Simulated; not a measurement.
Geometry relaxation, with input and output: CH2AlN (charge +1)

- system: CH2AlN, charge +1, multiplicity 2
- method: B3LYP/6-31G*, UKS

The geometry was optimised with B3LYP/6-31G*. Figures and captions count atoms from 1; the log counts them from 0 in places.

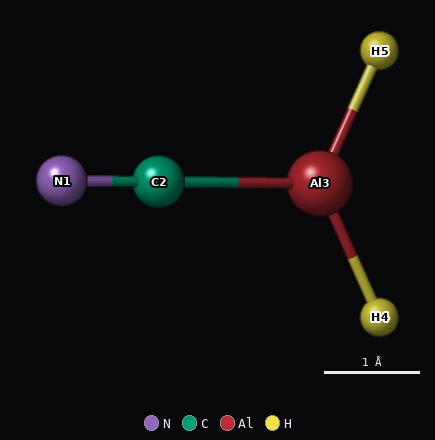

Fig. 1: The structure as given in the input (ball-and-stick view, seen at a tilt; atoms are numbered from 1 in the order of the input). Sticks mark near contacts.

## Input
```yaml
crystal:
  periodic: [false, false, false]
  atoms:
    - {symbol: "N", position_ang: [1.389715, -1.353155, 1.401852]}
    - {symbol: C, position_ang: [0.714948, -0.698664, 0.712446]}
    - {symbol: Al, position_ang: [-0.408422, 0.391134, -0.435909]}
    - {symbol: H, position_ang: [-1.634578, -0.321394, -1.124182]}
    - {symbol: H, position_ang: [-0.011763, 1.908378, -0.595607]}
basis:
  gaussian: {orbitals: "6-31G*"}
total_charge: 1
magnetization: {spin_polarized: true, initial_magnetization: 1}
hamiltonian: {xc: {name: B3LYP}}
relax: {}
```

Launch command:
```bash
dft run input.yaml --threads 1 --pin off --max-ram 3480MiB --events-out events.jsonl --progress --plain --runs-dir runs
```

## Log
```
The last accepted step is kept in runs//last_step.txt (removed where the run ends without a failure and the disk answers)
Functional definition: B3LYP
  name "B3LYP"
  parameter a0 = 0.2
  parameter ax = 0.72
  parameter ac = 0.81
  exchange = (1 - a0 - ax)*slater_x + ax*b88_x + a0*exact_x
  correlation = (1 - ac)*vwn_rpa_c + ac*lyp_c
558 factors; integrals over basis functions are off by at most 5.3e-4 eV
mean field evaluation 1: about -9132.3858 eV, gradient 4.7e1 eV
mean field evaluation 2: about -8974.8493 eV, gradient 1.2e2 eV
mean field evaluation 4: about -9136.4795 eV, gradient 3.5e1 eV
mean field evaluation 8: about -9144.4774 eV, gradient 6.4e-1 eV
mean field evaluation 16: about -9144.4966 eV, gradient 1.9e-3 eV
mean field evaluation 32: about -9143.8318 eV, gradient 6.1e0 eV
mean field -9144.49661982 eV, -336.0540524160 hartree, gradient 6.9e-7 eV, S^2 0.765557; 4 other end points of the search recorded, 0 dependent functions left out
the calculation of the forces begins
reference -9144.49683280 eV, -336.0540602428 hartree; 14, 13 occupied and 39, 40 virtual orbitals, 558 factors
relax step   1: F+E_penalty+E_count = -9144.49661982 eV  Δ(F+E_penalty+E_count) = +0.000e0 eV  max|allowed force component| = 1.613e0 eV/Å  Δτ_max = 0.0000 Å  (110 SCF iters, accepted)
these checks for a lower state are left out or cut short: starts, cluster_reference, orbital_swaps, neighbouring_geometries, increment
558 factors; integrals over basis functions are off by at most 5.6e-4 eV
mean field -9144.56924159 eV, -336.0567212166 hartree, gradient 8.3e-6 eV, S^2 0.767918; 0 other end points of the search recorded, 0 dependent functions left out
the calculation of the forces begins
reference -9144.56945603 eV, -336.0567290974 hartree; 14, 13 occupied and 39, 40 virtual orbitals, 558 factors
relax step   2: F+E_penalty+E_count = -9144.56924159 eV  Δ(F+E_penalty+E_count) = -7.262e-2 eV  max|allowed force component| = 3.032e-1 eV/Å  Δτ_max = 0.0452 Å  (39 SCF iters, accepted)
these checks for a lower state are left out or cut short: starts, cluster_reference, orbital_swaps, neighbouring_geometries, increment
558 factors; integrals over basis functions are off by at most 5.7e-4 eV
mean field -9144.59413719 eV, -336.0576361132 hartree, gradient 1.4e-5 eV, S^2 0.768992; 0 other end points of the search recorded, 0 dependent functions left out
the calculation of the forces begins
reference -9144.59435252 eV, -336.0576440265 hartree; 14, 13 occupied and 39, 40 virtual orbitals, 558 factors
relax step   3: F+E_penalty+E_count = -9144.59413719 eV  Δ(F+E_penalty+E_count) = -2.490e-2 eV  max|allowed force component| = 4.340e-1 eV/Å  Δτ_max = 0.0688 Å  (40 SCF iters, accepted)
these checks for a lower state are left out or cut short: starts, cluster_reference, orbital_swaps, neighbouring_geometries, increment
558 factors; integrals over basis functions are off by at most 5.8e-4 eV
mean field evaluation 64: about -9144.6459 eV, gradient 1.4e-5 eV
mean field -9144.64586312 eV, -336.0595370061 hartree, gradient 1.5e-5 eV, S^2 0.767735; 0 other end points of the search recorded, 0 dependent functions left out
the calculation of the forces begins
reference -9144.64608087 eV, -336.0595450082 hartree; 14, 13 occupied and 39, 40 virtual orbitals, 558 factors
relax step   4: F+E_penalty+E_count = -9144.64586312 eV  Δ(F+E_penalty+E_count) = -5.173e-2 eV  max|allowed force component| = 7.724e-1 eV/Å  Δτ_max = 0.1970 Å  (43 SCF iters, accepted)
these checks for a lower state are left out or cut short: starts, cluster_reference, orbital_swaps, neighbouring_geometries, increment
558 factors; integrals over basis functions are off by at most 5.5e-4 eV
mean field -9144.69904319 eV, -336.0614913376 hartree, gradient 1.1e-5 eV, S^2 0.763471; 0 other end points of the search recorded, 0 dependent functions left out
the calculation of the forces begins
reference -9144.69926058 eV, -336.0614993265 hartree; 14, 13 occupied and 39, 40 virtual orbitals, 558 factors
relax step   5: F+E_penalty+E_count = -9144.69904319 eV  Δ(F+E_penalty+E_count) = -5.318e-2 eV  max|allowed force component| = 3.223e-1 eV/Å  Δτ_max = 0.1909 Å  (36 SCF iters, accepted)
these checks for a lower state are left out or cut short: starts, cluster_reference, orbital_swaps, neighbouring_geometries, increment
558 factors; integrals over basis functions are off by at most 5.3e-4 eV
mean field -9144.70976381 eV, -336.0618853132 hartree, gradient 2.6e-5 eV, S^2 0.762178; 0 other end points of the search recorded, 0 dependent functions left out
the calculation of the forces begins
reference -9144.70998002 eV, -336.0618932588 hartree; 14, 13 occupied and 39, 40 virtual orbitals, 558 factors
relax step   6: F+E_penalty+E_count = -9144.70976381 eV  Δ(F+E_penalty+E_count) = -1.072e-2 eV  max|allowed force component| = 4.474e-1 eV/Å  Δτ_max = 0.0336 Å  (35 SCF iters, accepted)
these checks for a lower state are left out or cut short: starts, cluster_reference, orbital_swaps, neighbouring_geometries, increment
558 factors; integrals over basis functions are off by at most 5.2e-4 eV
mean field -9144.71344496 eV, -336.0620205930 hartree, gradient 2.1e-5 eV, S^2 0.761763; 0 other end points of the search recorded, 0 dependent functions left out
the calculation of the forces begins
reference -9144.71366120 eV, -336.0620285396 hartree; 14, 13 occupied and 39, 40 virtual orbitals, 558 factors
relax step   7: F+E_penalty+E_count = -9144.71344496 eV  Δ(F+E_penalty+E_count) = -3.681e-3 eV  max|allowed force component| = 2.027e-2 eV/Å  Δτ_max = 0.0303 Å  (35 SCF iters, accepted)
these checks for a lower state are left out or cut short: starts, cluster_reference, orbital_swaps, neighbouring_geometries, increment
558 factors; integrals over basis functions are off by at most 5.2e-4 eV
mean field -9144.71347586 eV, -336.0620217285 hartree, gradient 2.0e-5 eV, S^2 0.761872; 0 other end points of the search recorded, 0 dependent functions left out
the calculation of the forces begins
reference -9144.71369214 eV, -336.0620296767 hartree; 14, 13 occupied and 39, 40 virtual orbitals, 558 factors
relax step   8: F+E_penalty+E_count = -9144.71347586 eV  Δ(F+E_penalty+E_count) = -3.090e-5 eV  max|allowed force component| = 1.036e-2 eV/Å  Δτ_max = 0.0048 Å  (29 SCF iters, accepted)
these checks for a lower state are left out or cut short: starts, cluster_reference, orbital_swaps, neighbouring_geometries, increment
558 factors; integrals over basis functions are off by at most 5.2e-4 eV
mean field evaluation 96: about -9144.7135 eV, gradient 3.1e-5 eV
mean field -9144.71348399 eV, -336.0620220271 hartree, gradient 3.1e-5 eV, S^2 0.761848; 0 other end points of the search recorded, 0 dependent functions left out
the calculation of the forces begins
reference -9144.71370026 eV, -336.0620299749 hartree; 14, 13 occupied and 39, 40 virtual orbitals, 558 factors
relax step   9: F+E_penalty+E_count = -9144.71348399 eV  Δ(F+E_penalty+E_count) = -8.124e-6 eV  max|allowed force component| = 6.508e-4 eV/Å  Δτ_max = 0.0010 Å  (25 SCF iters, accepted)
```

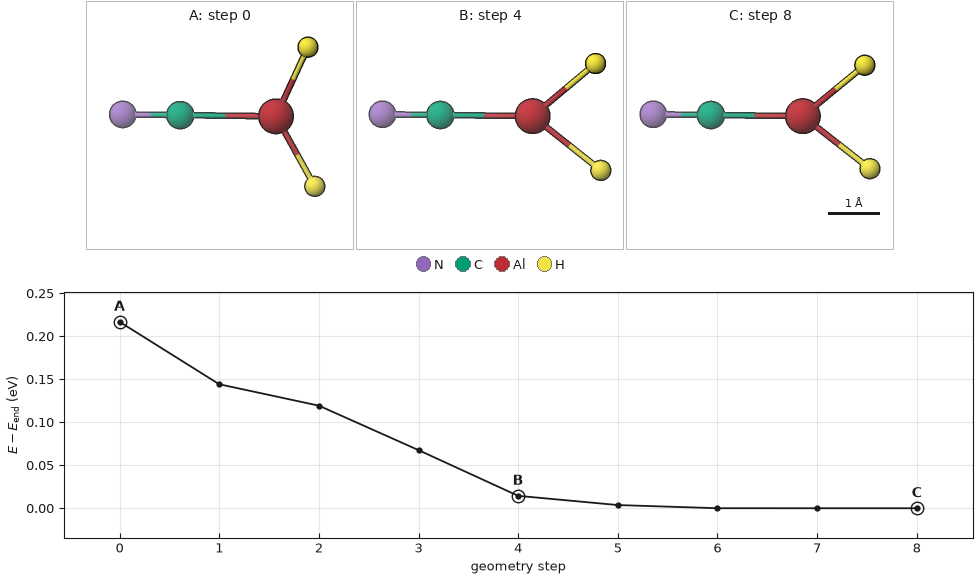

Fig. 2: Frames of the relaxation (ball-and-stick view, seen at a tilt) above the curves, on which the letters mark them (the first geometry is step 0 here and step 1 in the log).

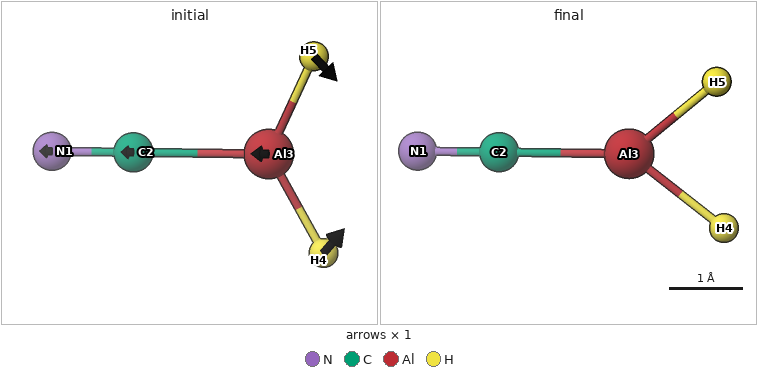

Fig. 3: Before (left) and after (right) the relaxation, at one scale (ball-and-stick view, seen at a tilt). The black arrows give the displacements, at true length. The largest moves after the best rigid fit, 0.48 Å, are those of H4 and H5. By element the largest moves are H 0.48 Å, Al 0.27 Å, N 0.19 Å, C 0.19 Å. Among the contacts that change: Al3–H4 1.576 → 1.674 Å, C2–Al3 1.941 → 1.864 Å. Among the angles that change: H4–Al3–H5 125.9° → 77.2°, C2–Al3–H4 117.0° → 141.4°. The energy falls by 0.217 eV in 8 geometry steps. The largest force component goes from 1.6 to 0.00065 eV/Å. (Atoms are counted from 1 in the order of the input.)

```
558 factors; integrals over basis functions are off by at most 5.2e-4 eV
mean field -9144.71348399 eV, -336.0620220271 hartree, gradient 3.1e-5 eV, S^2 0.761848; 1 other end points of the search recorded, 0 dependent functions left out
the calculation of the forces begins
reference -9144.71370026 eV, -336.0620299749 hartree; 14, 13 occupied and 39, 40 virtual orbitals, 558 factors
Total energy: -9144.71370026 eV, -336.0620299749 hartree
Atom 0 at     1.500933    -1.461083     1.515647 Å, force     0.000539    -0.000529     0.000565 eV/Å
Atom 1 at     0.824625    -0.805019     0.824403 Å, force    -0.000626     0.000615    -0.000651 eV/Å
Atom 2 at    -0.253920     0.241260    -0.278002 Å, force    -0.000030     0.000031    -0.000050 eV/Å
Atom 3 at    -1.614284     0.146464    -1.248264 Å, force     0.000139     0.000052     0.000094 eV/Å
Atom 4 at    -0.407454     1.804677    -0.855185 Å, force    -0.000022    -0.000169     0.000042 eV/Å
Dipole moment:    -0.894916     0.868138    -0.914700 e Å
```

## Trajectory as extended XYZ (Å, eV, eV/Å), 9 frames, from step=1 to step=9
```
5
Properties=species:S:1:pos:R:3:forces:R:3 step=1 energy=-9144.49662
N     1.3897   -1.3532    1.4019    1.4691  -1.4250   1.5013
C     0.7149   -0.6987    0.7124   -1.5783   1.5310  -1.6131
Al   -0.4084    0.3911   -0.4359    0.5801  -0.5628   0.5932
H    -1.6346   -0.3214   -1.1242   -0.5521  -0.2067  -0.3439
H    -0.0118    1.9084   -0.5956    0.0813   0.6636  -0.1375
5
Properties=species:S:1:pos:R:3:forces:R:3 step=2 energy=-9144.56924
N     1.4140   -1.3767    1.4266   -0.1516   0.1470  -0.1547
C     0.7262   -0.7096    0.7239    0.0409  -0.0395   0.0414
Al   -0.3928    0.3759   -0.4199    0.2965  -0.2877   0.3032
H    -1.6656   -0.3040   -1.1521   -0.1539   0.0063  -0.1148
H    -0.0319    1.9406   -0.6200   -0.0318   0.1739  -0.0751
5
Properties=species:S:1:pos:R:3:forces:R:3 step=3 energy=-9144.59414
N     1.4345   -1.3966    1.4477   -0.4249   0.4121  -0.4340
C     0.7466   -0.7294    0.7448    0.2786  -0.2702   0.2844
Al   -0.3656    0.3496   -0.3921    0.2301  -0.2233   0.2353
H    -1.6791   -0.2427   -1.1802   -0.0194   0.0716  -0.0355
H    -0.0866    1.9454   -0.6615   -0.0644   0.0097  -0.0502
5
Properties=species:S:1:pos:R:3:forces:R:3 step=4 energy=-9144.64586
N     1.4739   -1.4349    1.4880   -0.5285   0.5126  -0.5401
C     0.7915   -0.7729    0.7906    0.7558  -0.7331   0.7724
Al   -0.2815    0.2680   -0.3062   -0.4385   0.4254  -0.4482
H    -1.6864   -0.0555   -1.2412    0.3394   0.2188   0.1841
H    -0.2476    1.9215   -0.7726   -0.1282  -0.4237   0.0318
5
Properties=species:S:1:pos:R:3:forces:R:3 step=5 energy=-9144.69904
N     1.5105   -1.4704    1.5255   -0.3153   0.3059  -0.3223
C     0.8315   -0.8117    0.8315    0.2271  -0.2203   0.2321
Al   -0.2515    0.2390   -0.2756   -0.1995   0.1935  -0.2039
H    -1.6431    0.1290   -1.2642    0.2680   0.0311   0.1875
H    -0.3975    1.8404   -0.8585    0.0197  -0.3102   0.1066
5
Properties=species:S:1:pos:R:3:forces:R:3 step=6 energy=-9144.70976
N     1.4929   -1.4533    1.5074    0.4377  -0.4246   0.4474
C     0.8200   -0.8006    0.8197   -0.4338   0.4208  -0.4434
Al   -0.2589    0.2461   -0.2831    0.0655  -0.0636   0.0670
H    -1.6181    0.1206   -1.2434   -0.0351   0.0331  -0.0356
H    -0.3860    1.8135   -0.8421   -0.0343   0.0342  -0.0353
5
Properties=species:S:1:pos:R:3:forces:R:3 step=7 energy=-9144.71344
N     1.5012   -1.4613    1.5159   -0.0055   0.0053  -0.0056
C     0.8248   -0.8052    0.8246    0.0198  -0.0192   0.0203
Al   -0.2530    0.2403   -0.2770   -0.0182   0.0176  -0.0186
H    -1.6129    0.1500   -1.2483   -0.0003  -0.0048   0.0013
H    -0.4102    1.8025   -0.8566    0.0041   0.0011   0.0027
5
Properties=species:S:1:pos:R:3:forces:R:3 step=8 energy=-9144.71348
N     1.5010   -1.4612    1.5157   -0.0091   0.0088  -0.0093
C     0.8246   -0.8050    0.8244    0.0010  -0.0010   0.0010
Al   -0.2543    0.2416   -0.2784    0.0101  -0.0098   0.0104
H    -1.6147    0.1455   -1.2483   -0.0008   0.0013  -0.0010
H    -0.4067    1.8053   -0.8548   -0.0012   0.0007  -0.0011
5
Properties=species:S:1:pos:R:3:forces:R:3 step=9 energy=-9144.71348
N     1.5009   -1.4611    1.5156    0.0005  -0.0005   0.0006
C     0.8246   -0.8050    0.8244   -0.0006   0.0006  -0.0007
Al   -0.2539    0.2413   -0.2780    0.0000   0.0000  -0.0001
H    -1.6143    0.1465   -1.2483    0.0001   0.0001   0.0001
H    -0.4075    1.8047   -0.8552    0.0000  -0.0002   0.0000
```

## Summary

```json
{"quantity": "outcome", "value": "converged"}
{"quantity": "total energy", "value": "−336.062030 hartree"}
{"quantity": "basis functions", "value": "53"}
{"quantity": "largest force", "value": "0.001 eV/Å"}
{"quantity": "⟨S²⟩", "value": "0.762"}
{"quantity": "SCF solution under orbital rotations", "value": "stable"}
{"quantity": "hardware", "value": "1 thread of Arm Neoverse V2, 112 GiB of memory available, shared host"}
{"quantity": "wall time", "value": "24 s"}
{"quantity": "peak memory", "value": "0.14 GiB"}
```
